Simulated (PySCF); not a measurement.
## Frequency calculation of P3 (charge +1)

The run: frequency calculation of P3, charge +1. Method and program: RKS-based PBE0, P def2-TZVP; non-relativistic Hamiltonian; density fitting (PySCF 2.14.0).

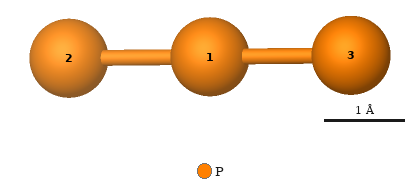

Figure 1. The structure as given in the input (ball-and-stick view, seen at a tilt; atoms are numbered from 1 in the order of the input).

Input
```python
from pyscf import gto, scf, dft
mol = gto.M(atom='''
P      0.000000     0.000000     0.000000
P      1.960792     0.000000     0.000000
P     -1.960792     0.000000     0.000000''',
    basis={'P': 'def2-TZVP'},
    charge=1, spin=0)
mf = dft.RKS(mol, xc='PBE0')
mf.grids.atom_grid = (75, 302)
aux = {'P': 'def2-universal-JKFIT'}
mf = mf.density_fit(auxbasis=aux)
mf.conv_tol = 1e-09
mf.diis_space = 10
mf.max_cycle = 60
mf.verbose = 4
mf.kernel()
```

The script is an equivalent of the set-up of the self-consistent field. The run itself was carried out by a driver, which started from the orbitals of the step before it where there was one and computed the further properties.

Command:
```bash
OMP_NUM_THREADS=2 python axn.py task.json out
```

What the program printed
```
init E= -1023.29134744718
  HOMO = -0.458303796848508  LUMO = -0.413406191887509  gap/eV = 1.22173
cycle= 1 E= -1023.29134744545  delta_E= 1.73e-09  |g|= 6.6e-05  |ddm|= 7.57e-05
  HOMO = -0.458303812888998  LUMO = -0.413406210416609  gap/eV = 1.22173
cycle= 2 E= -1023.2913474241  delta_E= 2.14e-08  |g|= 0.000232  |ddm|= 0.000266
  HOMO = -0.458303810981018  LUMO = -0.413406206328963  gap/eV = 1.22173
cycle= 3 E= -1023.29134744734  delta_E= -2.32e-08  |g|= 3.43e-07  |ddm|= 0.000207
  HOMO = -0.458303808382457  LUMO = -0.413406203507897  gap/eV = 1.22173
cycle= 4 E= -1023.29134744734  delta_E= 2.27e-12  |g|= 3.2e-08  |ddm|= 3.13e-07
  HOMO = -0.458303806239938  LUMO = -0.413406201291179  gap/eV = 1.22173
Extra cycle  E= -1023.29134744734  delta_E= -3.18e-12  |g|= 4.4e-08  |ddm|= 6.25e-08
converged SCF energy = -1023.29134744734
```

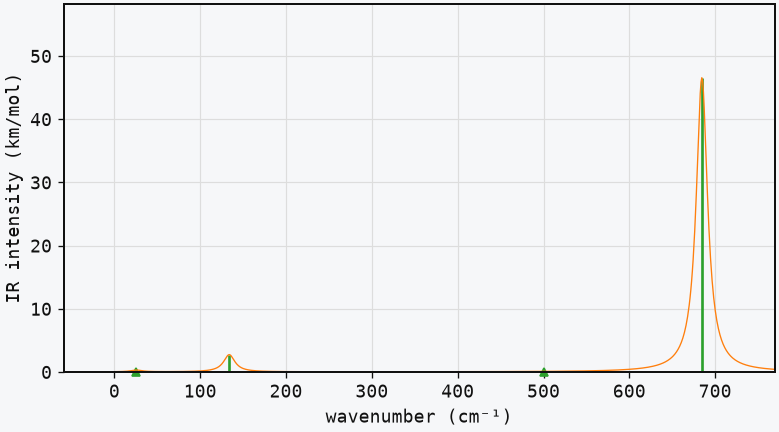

Figure 2. Harmonic infrared spectrum, unscaled: sticks (degenerate modes added up, dark ones marked on the axis) with a Lorentzian envelope of 16 cm⁻¹ full width, scaled to the tallest stick. 4 modes from 26 to 685 cm⁻¹, none imaginary. The strongest line is at 685 cm⁻¹ (47 km/mol). All modes, in cm⁻¹ (km/mol): 26 (0.3), 134 (2.7), 501 (0.0), 685 (47). The two bends of a linear molecule should be equal; they aren't, because the electronic state found breaks the axial symmetry.

Key numbers

| quantity | value |
| --- | --- |
| outcome | converged |
| total energy | −1023.291347 hartree |
| HOMO | −12.47 eV |
| LUMO | −11.25 eV |
| zero-point energy | 0.003064 hartree |
| wavenumbers, lowest and highest | 26 and 685 cm⁻¹ |
| hardware | 2 threads of Arm Neoverse N1, 24 GiB of memory available, shared host |
| wall time | 45 s (CPU time 82 s) |
| peak memory | 0.97 GiB |

Notes

Checks after the run noted: the SCF density has lower symmetry than the nuclear frame.
